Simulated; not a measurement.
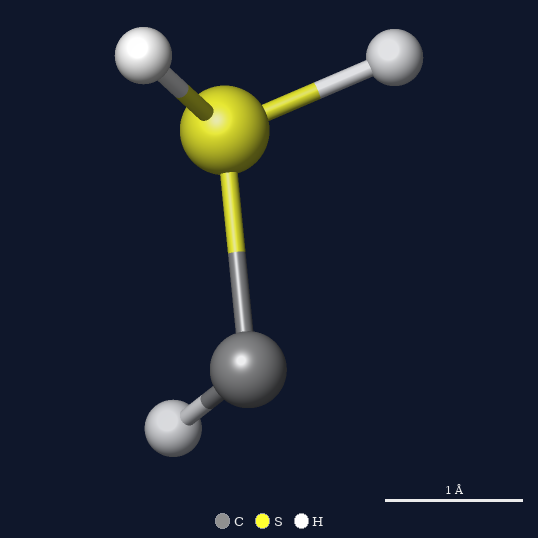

Starting geometry of the run.

The calculation was set up as follows.

```yaml
crystal:
  periodic: [false, false, false]
  atoms:
    - {symbol: C, position_ang: [0.266352, 1.021548, 0.437444]}
    - {symbol: S, position_ang: [-0.180305, -0.588791, -0.170539]}
    - {symbol: H, position_ang: [-1.527542, -0.731853, -0.051858]}
    - {symbol: H, position_ang: [0.444902, -1.523086, 0.594843]}
    - {symbol: H, position_ang: [0.725596, 1.482039, -0.399600]}
basis:
  gaussian: {orbitals: def2-SVPD}
total_charge: -1
hamiltonian: {xc: pbe, dispersion: d4}
relax: {f_tol: 0.03, max_steps: 250}
```

It was started with:

```sh
dft run in.yaml --threads 2 --pin off --events-out ev --progress --plain --max-ram 4352MiB
```

What the program printed (its end):

```
631 factors; their error is unknown
mean field -11906.97361605 eV, -437.5732095533 hartree, gradient 2.4e-5 eV, S^2 0.000000; 1 other end points of the search recorded, 0 dependent functions left out
the calculation of the forces begins
reference -11906.97366153 eV, -437.5732112248 hartree; 13, 13 occupied and 58, 58 virtual orbitals, 631 factors
Total energy: -11907.06753660 eV, -437.5766610699 hartree
Atom 0 at    -0.029379     1.236994     0.221989 Å, force    -0.011439     0.003697     0.005920 eV/Å
Atom 1 at    -0.154904    -0.351258    -0.332885 Å, force     0.012227    -0.003788    -0.017512 eV/Å
Atom 2 at    -1.358318    -0.760808     0.192596 Å, force    -0.019634    -0.007375     0.011440 eV/Å
Atom 3 at     0.348011    -2.004163     0.629264 Å, force     0.002120    -0.001032     0.002131 eV/Å
Atom 4 at     0.923593     1.539092    -0.300674 Å, force     0.016726     0.008499    -0.001978 eV/Å
Dipole moment:    -0.165575     0.118203    -0.593877 e Å
```

Cost: the run behind this (5 atoms in its input) took 14 s of wall time on 2 threads of Arm Neoverse V1. The host was shared with other jobs. The program was a development build.
